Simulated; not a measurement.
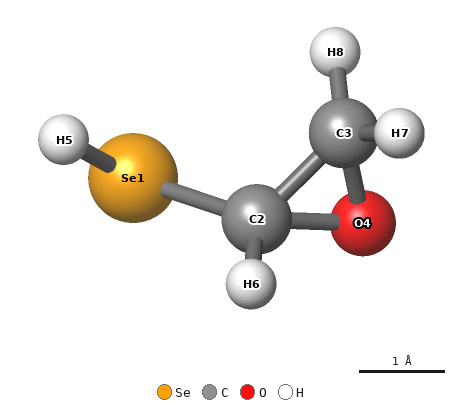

C₂H₄OSe (coarse preliminary run), before the relaxation. A ball-and-stick model, seen at a tilt.

The start comes from a force field.

Level of theory: RKS PBE-D4/def2-SVP.

The input:
```yaml
crystal:
  periodic: [false, false, false]
  atoms:
    - {symbol: Se, position_ang: [-0.081600, 0.707000, 1.819900]}
    - {symbol: C, position_ang: [-0.470200, 0.346100, -0.066900]}
    - {symbol: C, position_ang: [0.578800, -0.390500, -0.765600]}
    - {symbol: O, position_ang: [0.534500, 1.011500, -0.903600]}
    - {symbol: H, position_ang: [-0.892900, -0.518500, 2.214000]}
    - {symbol: H, position_ang: [-1.483000, 0.335900, -0.512500]}
    - {symbol: H, position_ang: [0.350100, -0.927400, -1.674900]}
    - {symbol: H, position_ang: [1.556400, -0.621100, -0.166400]}
basis:
  gaussian: {orbitals: def2-SVP}
hamiltonian: {xc: pbe, dispersion: d4}
relax: {f_tol: 0.03, max_steps: 200}
```

What does the optimiser find from here?

The atom that moves furthest after the best rigid fit is H5 (0.20 Å). By element the largest moves are H 0.20 Å, C 0.11 Å, Se 0.08 Å, O 0.08 Å. Near-neighbour distances that change, for instance: C3–H8 1.170 → 1.106 Å, C2–O4 1.467 → 1.409 Å, Se1–H5 1.522 → 1.487 Å, C3–O4 1.409 → 1.437 Å. Among the angles between lasting bonds that change: Se1–C2–H6 124.8° → 113.5°, O4–C3–H8 105.8° → 115.8°, Se1–C2–C3 114.3° → 121.3°. The energy falls by 0.335 eV in 6 geometry steps. Largest force component: 2.6 eV/Å at the start, 0.012 eV/Å at the end.

Final geometry:

```xyz
8

Se   -0.1504    0.7071    1.8591
C    -0.3848    0.3173   -0.0550
C     0.6654   -0.3678   -0.8314
O     0.4746    1.0554   -0.8922
H    -1.0400   -0.4039    2.2903
H    -1.4458    0.2640   -0.3676
H     0.3964   -0.9197   -1.7527
H     1.5767   -0.7093   -0.3064
```

After the run, drawn alike:

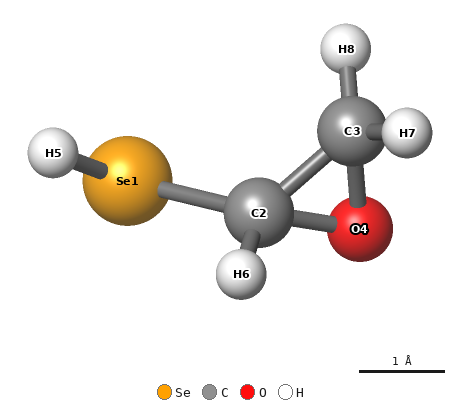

Time and hardware: a run of the calculation behind this (8 atoms in its input) took 5.5 s of wall time on 2 threads of AMD EPYC 9R45. The command was `dft run in.yaml --threads 2 --pin off --events-out ev --progress --plain --max-ram 4352MiB`. The host was shared, and the program was a development build.
